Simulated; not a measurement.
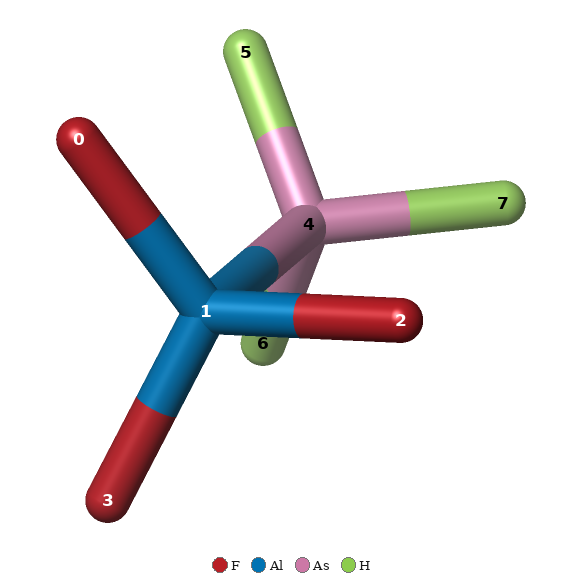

The structure as it stands in the input. Atoms are numbered from 0, in the order of the input.

Input:

```yaml
crystal:
  periodic: [false, false, false]
  atoms:
    - {symbol: F, position_ang: [-0.034805, -1.711313, 1.650505]}
    - {symbol: Al, position_ang: [0.747099, -1.253005, 0.271825]}
    - {symbol: F, position_ang: [2.264727, -0.624316, 0.425902]}
    - {symbol: F, position_ang: [0.395843, -2.072731, -1.116257]}
    - {symbol: As, position_ang: [-0.549809, 0.942787, -0.219018]}
    - {symbol: H, position_ang: [-1.630005, 1.374028, 0.732703]}
    - {symbol: H, position_ang: [-1.318482, 1.054882, -1.505532]}
    - {symbol: H, position_ang: [0.217531, 2.232668, -0.296029]}
basis:
  gaussian: {orbitals: def2-SVP}
hamiltonian: {xc: {name: r2SCAN}, dispersion: rvv10}
md: {timestep: 2 fs, n_steps: 20, ensemble: nvt_langevin, temperature: 300, initial_velocities: maxwell_boltzmann, friction: 0.01, seed: 830}
```

It was started with:

```sh
dft run in.yaml --threads 4 --pin off --events-out ev --progress --plain --max-ram 10444MiB
```

Result (its end):

```
mean field -75620.25721322 eV, -2778.9931953345 hartree, gradient 7.2e-5 eV, S^2 0.000000; 1 other end points of the search recorded, 0 dependent functions left out
the calculation of the forces begins
reference -75620.25722642 eV, -2778.9931958197 hartree; 38, 38 occupied and 69, 69 virtual orbitals, 1174 factors
md step    19: t =    38.00 fs  T =   203.8 K  F+E_penalty+E_count = -75620.25721322 eV  E_kin = 0.210732 eV  (28 SCF iters)
these checks for a lower state are left out or cut short: starts, cluster_reference, orbital_swaps, neighbouring_geometries, increment
1174 factors; their error is unknown
mean field -75620.25113836 eV, -2778.9929720874 hartree, gradient 7.6e-5 eV, S^2 0.000000; 0 other end points of the search recorded, 0 dependent functions left out
the calculation of the forces begins
reference -75620.25115158 eV, -2778.9929725733 hartree; 38, 38 occupied and 69, 69 virtual orbitals, 1174 factors
1174 factors; their error is unknown
mean field -75620.25113836 eV, -2778.9929720874 hartree, gradient 7.6e-5 eV, S^2 0.000000; 1 other end points of the search recorded, 0 dependent functions left out
the calculation of the forces begins
reference -75620.25115158 eV, -2778.9929725733 hartree; 38, 38 occupied and 69, 69 virtual orbitals, 1174 factors
md step    20: t =    40.00 fs  T =   191.6 K  F+E_penalty+E_count = -75620.25113836 eV  E_kin = 0.198098 eV  (29 SCF iters)
Total energy: -75620.25115158 eV, -2778.9929725733 hartree
Atom 0 at    -0.040903    -1.476325     1.825598 Å, force     0.152267    -0.135476    -0.787184 eV/Å
Atom 1 at     0.748600    -1.298485     0.341895 Å, force     0.301943     0.817975     0.909165 eV/Å
Atom 2 at     2.268901    -0.617745     0.521151 Å, force    -0.216786    -0.326152    -0.185683 eV/Å
Atom 3 at     0.393139    -2.197766    -1.001578 Å, force    -0.089394    -0.151426     0.027676 eV/Å
Atom 4 at    -0.541566     0.917607    -0.246642 Å, force     0.864689    -0.339833    -0.316640 eV/Å
Atom 5 at    -1.836711     0.801703     0.424301 Å, force    -0.821520     0.300946     0.551771 eV/Å
Atom 6 at    -1.087433     1.192552    -1.594365 Å, force    -0.178532    -0.139885    -0.629551 eV/Å
Atom 7 at    -0.148438     2.353791    -0.043370 Å, force    -0.012666    -0.026149     0.430447 eV/Å
Dipole moment:    -0.571604     0.791944    -0.300709 e Å
```

The calculation finished and met its thresholds.

A run of the calculation behind this (8 atoms in its input) took 77 s (wall time) on 4 threads of Arm Neoverse V1. The host was shared with other jobs. The program was a development build.
